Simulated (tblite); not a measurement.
# GFN2-xTB run of C2H2O2 (SMILES O=C1CO1)

Aim: the vertical singlet–triplet gap of C2H2O2 at GFN2-xTB, from 2 runs. The job is set up through a Python script.

Program for the calculation: tblite 0.8.0.

16 further runs of the same task are left out: 16 set aside as unsound or not needed.

**1. The system as given**

The species is C2H2O2 (6 atoms), meant as a singlet with charge 0. As SMILES, `O=C1CO1`. The coordinates come from a GFN2-xTB relaxation.

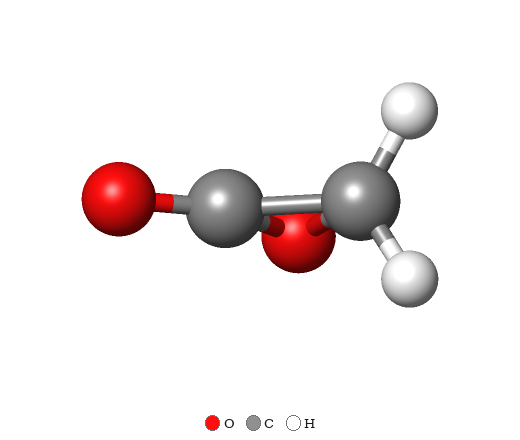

Viewed from a chosen angle; oxygen red, carbon grey, hydrogen white.

**2. Energy and gradient at GFN2-xTB**

Input file calc.py:

```python
import json
import numpy as np
from tblite.interface import Calculator

symbols = ["O", "C", "C", "O", "H", "H"]
numbers = np.array([8, 6, 6, 8, 1, 1])
positions = np.array([
    [-0.708770, -1.694020, 0.695370],
    [-0.377210, -0.733870, 0.103650],
    [0.311660, 0.539620, 0.020710],
    [-0.445490, -0.131850, -1.050160],
    [1.377300, 0.577880, -0.155920],
    [-0.157490, 1.442240, 0.386340],
]) / 0.529177210903

xtb = Calculator("GFN2-xTB", numbers, positions, charge=0, uhf=0)
xtb.set("verbosity", 0)
xtb.set("accuracy", 0.1)
xtb.add("spin-polarization", 1.0)
res = xtb.singlepoint()

print(f"total energy: {res.get('energy') * 27.211386:.8f} eV")
eps = np.atleast_2d(res.get("orbital-energies")) * 27.211386
occ = np.atleast_2d(res.get("orbital-occupations"))
filled = occ.sum(axis=0) if eps.shape[0] == 1 else occ[0]
homo = np.nonzero(filled > 0.5)[0].max()
print(f"HOMO {eps[0, homo]:.4f} eV")
if homo + 1 < eps.shape[1]:
    print(f"LUMO {eps[0, homo + 1]:.4f} eV, gap {eps[0, homo + 1] - eps[0, homo]:.4f} eV")
mu = res.get("dipole") * 2.541746
print(f"Dipole moment: {np.linalg.norm(mu):.4f} D, components " + " ".join(f"{c:.4f}" for c in mu))
q = res.get("charges")
g = res.get("gradient")
print("atom     charge      dE/dx        dE/dy        dE/dz   (Eh/bohr)")
for i, s in enumerate(symbols):
    print(f"{s:<2}{i + 1:<3} {q[i]:9.4f} {g[i, 0]:12.7f} {g[i, 1]:12.7f} {g[i, 2]:12.7f}")
print(f"gradient norm {np.linalg.norm(g):.6f} Eh/bohr")
out = {k: np.asarray(res.get(k)).tolist() for k in ("energy", "gradient", "charges", "dipole", "orbital-energies", "orbital-occupations")}
out.update(symbols=symbols, positions=(positions * 0.529177210903).tolist())
json.dump(out, open("results.json", "w"))
```

The run is started by

```bash
python calc.py
```

The log of the run:

```text
total energy: -364.30459236 eV
HOMO -12.0767 eV
LUMO -7.0560 eV, gap 5.0207 eV
Dipole moment: 2.8821 D, components 1.4499 2.4870 0.1388
atom     charge      dE/dx        dE/dy        dE/dz   (Eh/bohr)
O 1     -0.3118    0.0000244   -0.0000951    0.0001075
C 2      0.4011    0.0001233    0.0004338    0.0000073
C 3     -0.0032    0.0000457   -0.0003317    0.0001882
O 4     -0.2544   -0.0000983    0.0000110   -0.0003030
H 5      0.0842    0.0000293   -0.0000358   -0.0000218
H 6      0.0841   -0.0001244    0.0000178    0.0000218
gradient norm 0.000702 Eh/bohr
```

Run time: 0.22 s. Hardware: 1 thread of Arm Neoverse N1, shared host.

**3. The triplet**

Input file geom.xyz:

```xyz
6

O     -0.708770    -1.694020     0.695370
C     -0.377210    -0.733870     0.103650
C      0.311660     0.539620     0.020710
O     -0.445490    -0.131850    -1.050160
H      1.377300     0.577880    -0.155920
H     -0.157490     1.442240     0.386340
```

Input file calc.py:

```python
# GFN2-xTB energy and gradient
import json
import numpy as np
from tblite.interface import Calculator
from tblite.interface import symbols_to_numbers

symbols = list(map(str, np.loadtxt("geom.xyz", skiprows=2, usecols=0, dtype=str, ndmin=1)))
numbers = np.array(symbols_to_numbers(symbols))
positions = np.loadtxt("geom.xyz", skiprows=2, usecols=(1, 2, 3), ndmin=2) / 0.5291772

calculator = Calculator("GFN2-xTB", numbers, positions, charge=0, uhf=2)
calculator.set("accuracy", 0.1)
calculator.add("spin-polarization", 1.0)
sp = calculator.singlepoint()

print(f"Energy: {sp.get('energy') * 2625.4996:.8f} kJ/mol")
eps = np.atleast_2d(sp.get("orbital-energies")) * 27.211386
occ = np.atleast_2d(sp.get("orbital-occupations"))
filled = occ.sum(axis=0) if eps.shape[0] == 1 else occ[0]
homo = np.nonzero(filled > 0.5)[0].max()
print(f"HOMO {eps[0, homo]:.4f} eV")
if homo + 1 < eps.shape[1]:
    print(f"LUMO {eps[0, homo + 1]:.4f} eV, gap {eps[0, homo + 1] - eps[0, homo]:.4f} eV")
mu = sp.get("dipole") * 2.541746
print(f"dipole: {np.linalg.norm(mu):.4f} D, components " + " ".join(f"{c:.4f}" for c in mu))
q = sp.get("charges")
g = sp.get("gradient")
print("atom     charge      dE/dx        dE/dy        dE/dz   (Eh/bohr)")
for i, s in enumerate(symbols):
    print(f"{s:<2}{i + 1:<3} {q[i]:9.4f} {g[i, 0]:12.7f} {g[i, 1]:12.7f} {g[i, 2]:12.7f}")
print(f"gradient norm {np.linalg.norm(g):.6f} Eh/bohr")
out = {k: np.asarray(sp.get(k)).tolist() for k in ("energy", "gradient", "charges", "dipole", "orbital-energies", "orbital-occupations")}
out.update(symbols=symbols, positions=(positions * 0.529177210903).tolist())
json.dump(out, open("results.json", "w"))
```

The run is started by

```bash
python calc.py
```

The log of the run:

```text
------------------------------------------------------------
  cycle        total energy    energy error   density error
------------------------------------------------------------
      1     -13.00890340562  -1.3136815E+01   2.3952360E-01
      2     -13.16719526428  -1.5829186E-01   1.2534032E-01
      3     -13.19282848684  -2.5633223E-02   7.2682593E-02
      4     -13.19903225470  -6.2037679E-03   2.1854093E-02
      5     -13.20112739191  -2.0951372E-03   5.4140720E-03
      6     -13.20115405884  -2.6666928E-05   1.0653138E-03
      7     -13.20115557253  -1.5136945E-06   4.3333305E-04
      8     -13.20115596037  -3.8783307E-07   1.0318741E-04
      9     -13.20115597574  -1.5377127E-08   6.1165344E-05
     10     -13.20115598302  -7.2803559E-09   1.1544206E-05
     11     -13.20115598331  -2.8905056E-10   7.9798666E-06
     12     -13.20115598358  -2.6375524E-10   9.2849268E-07
------------------------------------------------------------

 total:                                   0.004 sec
Energy: -34659.62975442 kJ/mol
HOMO -6.5633 eV
LUMO -3.6991 eV, gap 2.8641 eV
dipole: 3.4989 D, components 1.8218 2.9544 0.4418
atom     charge      dE/dx        dE/dy        dE/dz   (Eh/bohr)
O 1     -0.2538    0.0404514    0.1263778   -0.0867255
C 2      0.2428   -0.0255735   -0.0493020    0.0057410
C 3      0.0775    0.0071433   -0.0107390    0.0370063
O 4     -0.2538   -0.0193966   -0.0651607    0.0492557
H 5      0.0937   -0.0046174    0.0012830   -0.0014589
H 6      0.0937    0.0019929   -0.0024590   -0.0038187
gradient norm 0.192043 Eh/bohr
```

Wall time 0.24 s (1 thread of Arm Neoverse N1, shared host).

**4. Outcome**

Level: GFN2-xTB.

```
                                        quantity         value
                           singlet: total energy  -13.38795 Eh
                          singlet: dipole moment        2.88 D
                            singlet: HOMO energy     -12.08 eV
                            singlet: LUMO energy      -7.06 eV
                          singlet: HOMO–LUMO gap       5.02 eV
               singlet: largest force on an atom    0.023 eV/Å
                           triplet: total energy  -13.20116 Eh
                          triplet: dipole moment        3.50 D
  triplet: HOMO energy (as the program lists it)      -6.56 eV
  triplet: LUMO energy (as the program lists it)      -3.70 eV
               triplet: largest force on an atom    8.151 eV/Å
vertical energy of the triplet above the singlet      5.083 eV
```

What this shows: At this shape the triplet lies 5.08 eV (117 kcal/mol) above the singlet.
